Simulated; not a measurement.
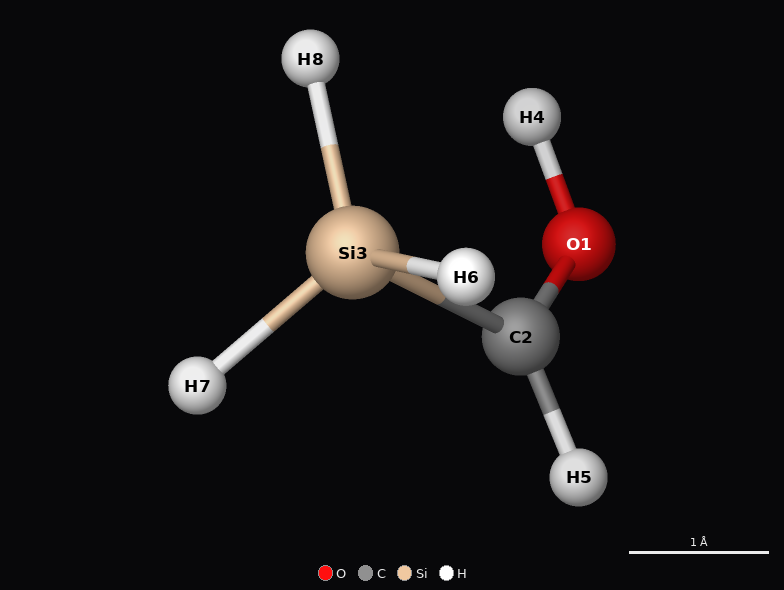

The view is orthographic, and the bar gives the scale. The species has charge +1 and is a spin singlet. Computed geometry: PBE0-D4/def2-TZVP optimisation. No frequency run is at hand to confirm it as a minimum.

Give an XYZ file in the frame of the picture: x to the right, y up, z towards the viewer, origin at the mean of the atomic positions.

```xyz
8
CH5OSi
O    0.99   0.17  -1.51
C    0.57  -0.49  -0.53
Si  -0.64   0.12   0.85
H    0.65   1.09  -1.56
H    0.98  -1.50  -0.54
H    0.17  -0.06   2.07
H   -1.76  -0.84   0.72
H   -0.95   1.51   0.48
```

Run time: the PBE0-D4/def2-TZVP run behind this (8 atoms in its input) took 11 s of wall time on 2 threads of Intel Xeon Platinum 8488C. The host was shared, so the time is rough. The program was a development build.
